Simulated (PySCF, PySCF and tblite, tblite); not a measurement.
# C4H8BrNO2: conformers and averaged spectra

Which conformers does C4H8BrNO2 (`CO[C@H](CBr)C(N)=O`) populate, and what do their averaged NMR parameters look like?

Computed with tblite 0.8.0 (tight binding) and PySCF 2.14.0 (DFT, with response routines of our own); each step states its level. Atoms count from 0 throughout.

## Step 1: The starting structure

16 atoms, charge 0, multiplicity 1; geometry from: MMFF94s geometry.

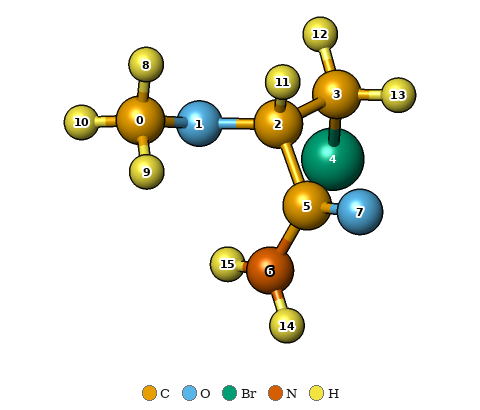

The starting geometry (carbon amber, oxygen blue, bromine teal, nitrogen orange, hydrogen yellow), atoms numbered.

## Step 2: GFN2-xTB relaxation, conformer 1

The job: settings as JSON, then the geometry in Å.

```
{"job": {"xc": "GFN2-xTB", "basis": "xTB", "kind": "relax"}, "charge": 0, "multiplicity": 1}
C      1.849400    -0.892800     0.435700
O      0.729300    -0.071600     0.800100
C      0.143600     0.578100    -0.306800
C     -0.634800     1.820900     0.149300
Br    -2.044300     1.391700     1.454100
C     -0.782300    -0.315300    -1.167200
N     -1.342000    -1.368400    -0.515600
O     -1.006000    -0.092000    -2.344600
H      2.645800    -0.277200     0.015900
H      1.536200    -1.660600    -0.275700
H      2.217900    -1.383900     1.334200
H      0.930900     0.930700    -0.973700
H      0.021400     2.508200     0.696900
H     -1.120800     2.333300    -0.671900
H     -1.973300    -1.976400    -1.010600
H     -1.178600    -1.515800     0.489600
```

Started as:

```console
> OMP_NUM_THREADS=1 python ens_run.py task.json out
```

One launch serves the whole session.

The program printed:

```text
step      E/eV     max force
  0    -755.83704    1.023
  1    -755.87579    0.662
  2    -755.88704    0.384
  3    -755.89448    0.326
  4    -755.90292    0.244
  5    -755.91066    0.212
  6    -755.91399    0.180
  7    -755.91661    0.133
  8    -755.91822    0.101
  9    -755.91973    0.103
 10    -755.92130    0.112
 11    -755.92351    0.129
 12    -755.92610    0.126
 13    -755.92844    0.137
 14    -755.93003    0.091
 15    -755.93103    0.065
 16    -755.93170    0.059
 17    -755.93219    0.065
 18    -755.93261    0.057
 19    -755.93300    0.056
 20    -755.93334    0.047
 21    -755.93362    0.043
 22    -755.93388    0.038
 23    -755.93388    0.038
 24    -755.93401    0.032
 25    -755.93425    0.029
 26    -755.93431    0.025
 27    -755.93446    0.025
 28    -755.93454    0.036
 29    -755.93461    0.021
 30    -755.93468    0.022
 31    -755.93477    0.024
 32    -755.93484    0.021
 33    -755.93489    0.016
 34    -755.93495    0.016
 35    -755.93500    0.019
 36    -755.93504    0.014
 37    -755.93508    0.015
 38    -755.93512    0.017
 39    -755.93518    0.024
 40    -755.93524    0.026
 41    -755.93530    0.022
 42    -755.93536    0.019
 43    -755.93542    0.021
 44    -755.93549    0.029
 45    -755.93557    0.028
 46    -755.93563    0.016
 47    -755.93566    0.013
 48    -755.93569    0.014
 49    -755.93572    0.014
 50    -755.93574    0.013
 51    -755.93576    0.011
 52    -755.93578    0.014
 53    -755.93580    0.014
 54    -755.93583    0.015
 55    -755.93586    0.020
 56    -755.93590    0.017
 57    -755.93593    0.013
 58    -755.93595    0.011
 59    -755.93596    0.008
 60    -755.93597    0.007
 61    -755.93598    0.008
 62    -755.93599    0.009
 63    -755.93600    0.009
 64    -755.93601    0.008
 65    -755.93601    0.005
 66    -755.93602    0.006
 67    -755.93603    0.006
 68    -755.93603    0.006
 69    -755.93603    0.004
 70    -755.93604    0.005
 71    -755.93604    0.005
 72    -755.93604    0.004
```

Hardware: 1 thread of Intel Xeon at 2.50GHz, shared host.

The energy fell by 0.099 eV, and the atoms moved 0.08 Å (root mean square).

**GFN2-xTB relaxation, conformer 2**

The job: settings as JSON, then the geometry in Å.

```
{"job": {"xc": "GFN2-xTB", "basis": "xTB", "kind": "relax"}, "charge": 0, "multiplicity": 1}
C     -1.162400    -1.806400     0.211800
O     -0.236000    -0.928900    -0.413400
C      0.125600     0.193700     0.412700
C     -0.957100     1.289600     0.422700
Br    -1.416500     1.894300    -1.360200
C      1.459300     0.800000    -0.021000
N      2.095800     0.146500    -1.038600
O      1.975300     1.786700     0.522000
H     -0.778800    -2.180600     1.166400
H     -1.337000    -2.657100    -0.448400
H     -2.132800    -1.303000     0.362800
H      0.282400    -0.159400     1.437200
H     -1.901600     0.917000     0.861200
H     -0.637900     2.170300     0.982800
H      1.633900    -0.636000    -1.477800
H      2.980300     0.482400    -1.364000
```

The program printed:

```text
step      E/eV     max force
  0    -755.76529    2.236
  1    -755.82416    1.998
  2    -755.85051    0.589
  3    -755.85878    0.408
  4    -755.86711    0.319
  5    -755.88199    0.257
  6    -755.88499    0.181
  7    -755.88746    0.106
  8    -755.88844    0.107
  9    -755.88971    0.102
 10    -755.89095    0.113
 11    -755.89245    0.105
 12    -755.89416    0.123
 13    -755.89631    0.127
 14    -755.89857    0.135
 15    -755.90023    0.098
 16    -755.90118    0.066
 17    -755.90186    0.062
 18    -755.90256    0.085
 19    -755.90324    0.085
 20    -755.90377    0.060
 21    -755.90416    0.058
 22    -755.90450    0.048
 23    -755.90485    0.045
 24    -755.90516    0.039
 25    -755.90516    0.039
 26    -755.90529    0.033
 27    -755.90555    0.060
 28    -755.90564    0.049
 29    -755.90577    0.056
 30    -755.90617    0.054
 31    -755.90629    0.033
 32    -755.90649    0.038
 33    -755.90668    0.069
 34    -755.90699    0.079
 35    -755.90733    0.056
 36    -755.90769    0.046
 37    -755.90801    0.057
 38    -755.90834    0.067
 39    -755.90867    0.057
 40    -755.90899    0.056
 41    -755.90931    0.057
 42    -755.90972    0.081
 43    -755.91033    0.103
 44    -755.91119    0.108
 45    -755.91220    0.101
 46    -755.91314    0.093
 47    -755.91395    0.095
 48    -755.91457    0.087
 49    -755.91508    0.085
 50    -755.91558    0.073
 51    -755.91612    0.094
 52    -755.91638    0.067
 53    -755.91667    0.039
 54    -755.91680    0.046
 55    -755.91692    0.036
 56    -755.91704    0.034
 57    -755.91718    0.033
 58    -755.91732    0.048
 59    -755.91747    0.056
 60    -755.91767    0.049
 61    -755.91788    0.052
 62    -755.91806    0.036
 63    -755.91819    0.035
 64    -755.91830    0.029
 65    -755.91845    0.048
 66    -755.91862    0.049
 67    -755.91876    0.029
 68    -755.91884    0.022
 69    -755.91891    0.024
 70    -755.91898    0.032
 71    -755.91906    0.029
 72    -755.91913    0.017
 73    -755.91918    0.018
 74    -755.91922    0.019
 75    -755.91928    0.023
 76    -755.91936    0.023
 77    -755.91945    0.024
 78    -755.91954    0.023
 79    -755.91962    0.022
 80    -755.91972    0.021
 81    -755.91984    0.031
 82    -755.91996    0.026
 83    -755.92005    0.024
 84    -755.92011    0.022
 85    -755.92017    0.020
 86    -755.92023    0.020
 87    -755.92028    0.013
 88    -755.92031    0.015
 89    -755.92034    0.015
 90    -755.92037    0.016
 91    -755.92039    0.012
 92    -755.92041    0.010
 93    -755.92042    0.010
 94    -755.92043    0.011
 95    -755.92044    0.009
 96    -755.92044    0.011
 97    -755.92045    0.005
 98    -755.92045    0.004
 99    -755.92046    0.005
100    -755.92046    0.006
101    -755.92047    0.007
102    -755.92047    0.006
103    -755.92048    0.005
104    -755.92048    0.004
105    -755.92048    0.004
106    -755.92049    0.004
107    -755.92049    0.003
```

Hardware: 1 thread of Intel Xeon at 2.50GHz, shared host.

Gain 0.155 eV; displacement 0.24 Å root mean square.

## Step 3: GFN2-xTB relaxation, conformer 3

The job: settings as JSON, then the geometry in Å.

```
{"job": {"xc": "GFN2-xTB", "basis": "xTB", "kind": "relax"}, "charge": 0, "multiplicity": 1}
C     -1.687800    -1.217400     0.111300
O     -0.568000    -0.715000    -0.597500
C      0.243200     0.202400     0.181300
C     -0.389100     1.606600     0.222800
Br    -1.413600     1.839200     1.895200
C      1.615700     0.294300    -0.488900
N      1.972000    -0.790500    -1.238500
O      2.411400     1.230100    -0.328700
H     -2.114800    -2.041200    -0.468700
H     -2.465900    -0.441300     0.205400
H     -1.419100    -1.599600     1.096100
H      0.415000    -0.218500     1.176300
H      0.336900     2.413000     0.266300
H     -1.094000     1.769300    -0.585600
H      2.867600    -0.805500    -1.691100
H      1.283000    -1.517100    -1.403000
```

The program printed:

```text
step      E/eV     max force
  0    -755.75804    2.378
  1    -755.83462    2.167
  2    -755.86854    0.635
  3    -755.87930    0.345
  4    -755.88872    0.310
  5    -755.89900    0.192
  6    -755.90221    0.186
  7    -755.90520    0.115
  8    -755.90674    0.096
  9    -755.90793    0.077
 10    -755.90872    0.070
 11    -755.90945    0.079
 12    -755.91012    0.081
 13    -755.91077    0.069
 14    -755.91147    0.080
 15    -755.91219    0.068
 16    -755.91271    0.046
 17    -755.91298    0.034
 18    -755.91298    0.034
 19    -755.91308    0.029
 20    -755.91336    0.040
 21    -755.91348    0.035
 22    -755.91366    0.041
 23    -755.91382    0.040
 24    -755.91403    0.053
 25    -755.91429    0.045
 26    -755.91451    0.035
 27    -755.91466    0.026
 28    -755.91481    0.031
 29    -755.91498    0.035
 30    -755.91517    0.037
 31    -755.91532    0.032
 32    -755.91544    0.026
 33    -755.91557    0.032
 34    -755.91574    0.041
 35    -755.91592    0.039
 36    -755.91607    0.029
 37    -755.91616    0.023
 38    -755.91623    0.023
 39    -755.91629    0.021
 40    -755.91635    0.019
 41    -755.91639    0.017
 42    -755.91643    0.013
 43    -755.91646    0.012
 44    -755.91649    0.015
 45    -755.91652    0.017
 46    -755.91657    0.020
 47    -755.91663    0.017
 48    -755.91667    0.019
 49    -755.91671    0.018
 50    -755.91675    0.017
 51    -755.91680    0.021
 52    -755.91685    0.019
 53    -755.91691    0.018
 54    -755.91695    0.015
 55    -755.91698    0.015
 56    -755.91702    0.017
 57    -755.91705    0.017
 58    -755.91708    0.013
 59    -755.91711    0.012
 60    -755.91714    0.014
 61    -755.91717    0.016
 62    -755.91721    0.015
 63    -755.91725    0.015
 64    -755.91729    0.018
 65    -755.91733    0.018
 66    -755.91737    0.013
 67    -755.91739    0.011
 68    -755.91742    0.014
 69    -755.91744    0.016
 70    -755.91747    0.018
 71    -755.91750    0.014
 72    -755.91752    0.012
 73    -755.91754    0.011
 74    -755.91755    0.009
 75    -755.91756    0.010
 76    -755.91757    0.009
 77    -755.91759    0.012
 78    -755.91760    0.011
 79    -755.91761    0.006
 80    -755.91761    0.006
 81    -755.91761    0.007
 82    -755.91762    0.008
 83    -755.91762    0.008
 84    -755.91763    0.008
 85    -755.91764    0.007
 86    -755.91765    0.014
 87    -755.91766    0.019
 88    -755.91768    0.016
 89    -755.91769    0.008
 90    -755.91770    0.006
 91    -755.91770    0.006
 92    -755.91771    0.009
 93    -755.91772    0.011
 94    -755.91773    0.009
 95    -755.91774    0.005
 96    -755.91775    0.005
 97    -755.91775    0.006
 98    -755.91775    0.005
 99    -755.91776    0.005
100    -755.91776    0.003
```

Gain 0.160 eV; displacement 0.10 Å root mean square.

**GFN2-xTB relaxation, conformer 4**

The job: settings as JSON, then the geometry in Å.

```
{"job": {"xc": "GFN2-xTB", "basis": "xTB", "kind": "relax"}, "charge": 0, "multiplicity": 1}
C      1.938100    -0.701400    -0.534600
O      0.554600    -0.541700    -0.900300
C     -0.272400    -0.378400     0.264700
C     -1.702900    -0.783700    -0.102500
Br    -1.832700    -2.743400    -0.173600
C     -0.341200     1.098300     0.680800
N     -0.169700     2.004900    -0.332300
O     -0.556700     1.470200     1.835600
H      2.290400     0.167100     0.028800
H      2.510400    -0.784800    -1.448800
H      2.067100    -1.613100     0.051400
H      0.097700    -0.964400     1.107900
H     -2.439000    -0.477800     0.666800
H     -2.004200    -0.432100    -1.083500
H      0.062500     1.698200    -1.261500
H     -0.209600     2.991200    -0.107400
```

The program printed:

```text
step      E/eV     max force
  0    -755.77689    1.858
  1    -755.83636    1.714
  2    -755.85866    0.571
  3    -755.86633    0.225
  4    -755.87156    0.191
  5    -755.87634    0.158
  6    -755.87890    0.162
  7    -755.88130    0.126
  8    -755.88248    0.082
  9    -755.88321    0.070
 10    -755.88376    0.062
 11    -755.88436    0.059
 12    -755.88507    0.086
 13    -755.88598    0.096
 14    -755.88712    0.095
 15    -755.88827    0.089
 16    -755.88917    0.067
 17    -755.88981    0.073
 18    -755.89036    0.070
 19    -755.89093    0.074
 20    -755.89146    0.060
 21    -755.89186    0.059
 22    -755.89220    0.049
 23    -755.89256    0.050
 24    -755.89294    0.050
 25    -755.89329    0.050
 26    -755.89361    0.048
 27    -755.89393    0.046
 28    -755.89431    0.052
 29    -755.89478    0.058
 30    -755.89530    0.051
 31    -755.89582    0.065
 32    -755.89634    0.058
 33    -755.89685    0.046
 34    -755.89735    0.051
 35    -755.89786    0.063
 36    -755.89835    0.070
 37    -755.89880    0.055
 38    -755.89915    0.051
 39    -755.89941    0.039
 40    -755.89941    0.039
 41    -755.89951    0.034
 42    -755.89976    0.027
 43    -755.89983    0.031
 44    -755.90004    0.033
 45    -755.90014    0.049
 46    -755.90023    0.030
 47    -755.90033    0.026
 48    -755.90042    0.026
 49    -755.90047    0.018
 50    -755.90052    0.020
 51    -755.90057    0.018
 52    -755.90061    0.018
 53    -755.90064    0.012
 54    -755.90067    0.014
 55    -755.90069    0.012
 56    -755.90071    0.013
 57    -755.90073    0.013
 58    -755.90074    0.013
 59    -755.90076    0.014
 60    -755.90078    0.017
 61    -755.90080    0.014
 62    -755.90082    0.013
 63    -755.90084    0.014
 64    -755.90086    0.018
 65    -755.90088    0.016
 66    -755.90090    0.009
 67    -755.90091    0.012
 68    -755.90092    0.009
 69    -755.90093    0.008
 70    -755.90094    0.009
 71    -755.90094    0.009
 72    -755.90095    0.012
 73    -755.90097    0.015
 74    -755.90098    0.014
 75    -755.90100    0.013
 76    -755.90102    0.015
 77    -755.90103    0.011
 78    -755.90105    0.008
 79    -755.90106    0.009
 80    -755.90107    0.008
 81    -755.90108    0.010
 82    -755.90109    0.012
 83    -755.90111    0.009
 84    -755.90112    0.008
 85    -755.90112    0.007
 86    -755.90113    0.008
 87    -755.90113    0.007
 88    -755.90114    0.005
 89    -755.90114    0.004
```

Gain 0.124 eV; displacement 0.13 Å root mean square.

## Step 4: Shieldings, conformer 1: wB97X-D/pcSseg-1 in dichloromethane

The job: settings as JSON, then the geometry in Å.

```
{"job": {"xc": "wB97X-D", "basis": "pcSseg-1", "solvent": "dichloromethane", "kind": "nmr", "pop": true}, "charge": 0, "multiplicity": 1}
C      1.795952    -0.908513     0.436202
O      0.732402    -0.046316     0.762298
C      0.163411     0.608059    -0.348174
C     -0.643289     1.795146     0.163163
Br    -1.990621     1.216362     1.428105
C     -0.756369    -0.304234    -1.186679
N     -1.271450    -1.331493    -0.492629
O     -0.976278    -0.076504    -2.354283
H      2.626518    -0.352060    -0.012502
H      1.481369    -1.694507    -0.258223
H      2.121166    -1.355689     1.373118
H      0.945991     0.998284    -1.020182
H     -0.003822     2.493705     0.700492
H     -1.159387     2.291781    -0.656537
H     -1.956689    -1.928033    -0.925253
H     -1.116504    -1.397044     0.500956
```

The program printed:

```text
coarse grid: 63312 points
cycle   1  E = -2936.0472681620  dE =  1.826e-01  |g| = 1.201e+00  |ddm| = 3.537e+00
cycle   2  E = -2935.9106348970  dE =  1.366e-01  |g| = 1.423e+00  |ddm| = 1.678e+00
cycle   3  E = -2936.2469925411  dE = -3.364e-01  |g| = 1.996e-01  |ddm| = 1.063e+00
cycle   4  E = -2936.2526938539  dE = -5.701e-03  |g| = 7.089e-02  |ddm| = 1.428e-01
cycle   5  E = -2936.2534836142  dE = -7.898e-04  |g| = 1.679e-02  |ddm| = 5.016e-02
cycle   6  E = -2936.2535364792  dE = -5.287e-05  |g| = 4.859e-03  |ddm| = 1.528e-02
cycle   7  E = -2936.2535409804  dE = -4.501e-06  |g| = 1.321e-03  |ddm| = 6.234e-03
final grid: 134296 points
cycle   8  E = -2936.2529811656  dE = -1.944e-06  |g| = 1.516e-03  |ddm| = 5.178e-03
cycle   9  E = -2936.2529811761  dE = -1.043e-08  |g| = 1.585e-03  |ddm| = 1.832e-03
cycle  10  E = -2936.2529815703  dE = -3.942e-07  |g| = 1.951e-04  |ddm| = 9.481e-04
cycle  11  E = -2936.2529815780  dE = -7.794e-09  |g| = 9.562e-05  |ddm| = 1.803e-04
cycle  12  E = -2936.2529815805  dE = -2.447e-09  |g| = 3.102e-05  |ddm| = 1.639e-04
cycle  13  E = -2936.2529815808  dE = -2.751e-10  |g| = 1.054e-05  |ddm| = 4.132e-05
converged SCF energy = -2936.2529815808

GIAO shielding tensors (ppm)
atom      isotropic    diamagn.    paramagn.     s11        s22        s33       span
  0 C      127.627     244.889    -117.262     94.962    102.976    184.944     89.981
  1 O      297.277     399.490    -102.212    265.175    288.480    338.177     73.002
  2 C      102.240     246.435    -144.195     83.093     92.378    131.250     48.157
  3 C      140.194     245.168    -104.975    112.147    149.593    158.841     46.694
  4 Br    2455.942    3123.141    -667.199   2113.775   2260.618   2993.433    879.658
  5 C        9.736     248.665    -238.929    -73.589      7.147     95.649    169.239
  6 N      142.373     324.250    -181.877     30.548    178.742    217.829    187.281
  7 O      -33.646     401.709    -435.355   -283.607   -151.974    334.642    618.249
  8 H       28.291      28.936      -0.645     23.994     25.543     35.336     11.341
  9 H       28.228      29.973      -1.745     23.442     26.878     34.364     10.922
 10 H       27.899      28.688      -0.789     23.564     25.051     35.083     11.519
 11 H       27.878      31.399      -3.521     24.650     27.369     31.614      6.963
 12 H       27.804      28.417      -0.614     21.013     26.435     35.963     14.951
 13 H       28.045      28.139      -0.094     21.720     26.531     35.885     14.165
 14 H       26.383      29.322      -2.939     21.239     23.077     34.833     13.593
 15 H       25.247      32.942      -7.695     21.741     26.158     27.842      6.101
```

It took 3.2 min on 1 thread of Intel Xeon at 2.50GHz, shared host; peak memory 1.1 GiB.

Key values: HOMO -9.23 eV, LUMO 1.97 eV; dipole 3.23 D.

Orbitals, density, ELF and potential are computed afterwards from the orbital file.

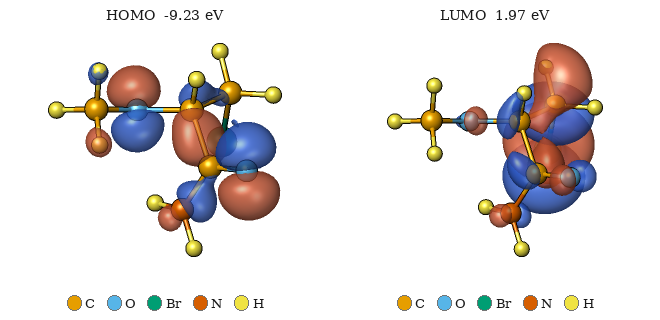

wB97X-D/pcSseg-1 orbitals near the gap, drawn at the value that encloses 70 % of each; the two colours are the two signs.

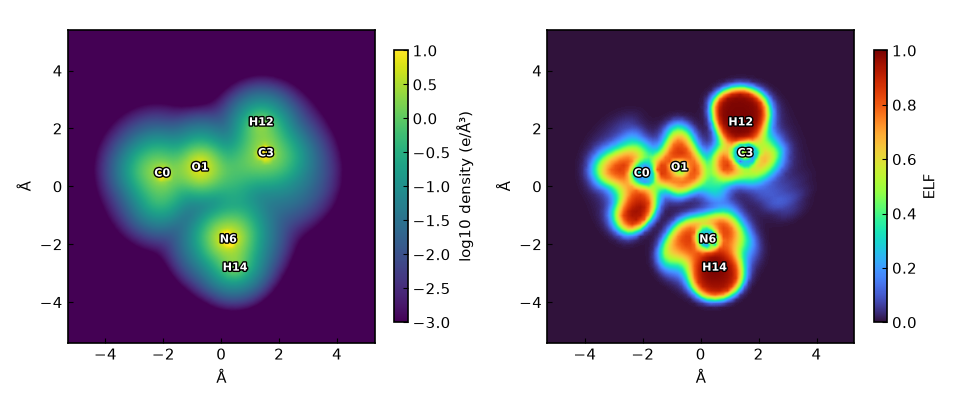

Density (left) and ELF (right) in a plane through or near 6 of the atoms.

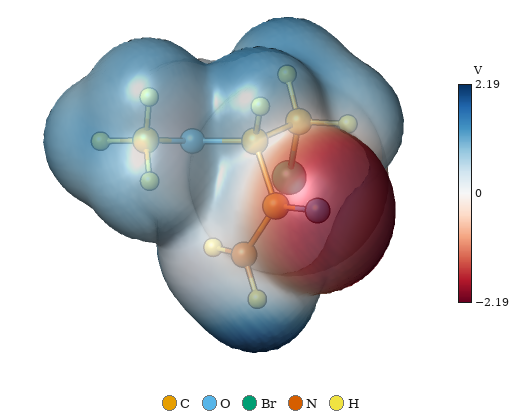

The potential that a unit positive charge feels on the 0.002 e/bohr³ surface, from -2.19 V near O7 to 1.97 V near H14.

## Step 5: Single-point energy, conformer 1: PBE0/def2-SVP in dichloromethane

The job, as its differences from that of step 4:

```diff
@@ -1,2 +1,2 @@
-{"job": {"xc": "wB97X-D", "basis": "pcSseg-1", "solvent": "dichloromethane", "kind": "nmr", "pop": true}, "charge": 0, "multiplicity": 1}
+{"job": {"xc": "PBE0", "basis": "def2-SVP", "solvent": "dichloromethane", "kind": "sp"}, "charge": 0, "multiplicity": 1}
 C      1.795952    -0.908513     0.436202
```

The program printed:

```text
coarse grid: 63312 points
cycle   1  E = -2935.1708100424  dE =  7.400e-02  |g| = 9.153e-01  |ddm| = 4.166e+00
cycle   2  E = -2934.7922467689  dE =  3.786e-01  |g| = 1.664e+00  |ddm| = 2.857e+00
cycle   3  E = -2935.3250896621  dE = -5.328e-01  |g| = 1.901e-01  |ddm| = 2.072e+00
cycle   4  E = -2935.3312794094  dE = -6.190e-03  |g| = 8.589e-02  |ddm| = 2.358e-01
cycle   5  E = -2935.3326524626  dE = -1.373e-03  |g| = 1.647e-02  |ddm| = 8.070e-02
cycle   6  E = -2935.3327109190  dE = -5.846e-05  |g| = 4.168e-03  |ddm| = 2.254e-02
cycle   7  E = -2935.3327142693  dE = -3.350e-06  |g| = 1.033e-03  |ddm| = 4.981e-03
final grid: 134296 points
cycle   8  E = -2935.3326850214  dE =  1.776e-07  |g| = 1.454e-03  |ddm| = 3.270e-03
cycle   9  E = -2935.3326843109  dE =  7.106e-07  |g| = 2.355e-03  |ddm| = 3.323e-03
cycle  10  E = -2935.3326854636  dE = -1.153e-06  |g| = 2.763e-04  |ddm| = 2.184e-03
cycle  11  E = -2935.3326854781  dE = -1.452e-08  |g| = 2.203e-05  |ddm| = 2.521e-04
cycle  12  E = -2935.3326854782  dE = -9.595e-11  |g| = 5.589e-06  |ddm| = 2.884e-05
converged SCF energy = -2935.3326854782
```

It took 40 s on 1 thread of Intel Xeon at 2.50GHz, shared host; peak memory 0.77 GiB.

Key values: HOMO -7.10 eV, LUMO 0.37 eV; dipole 3.04 D.

[end of part 1 of 3]
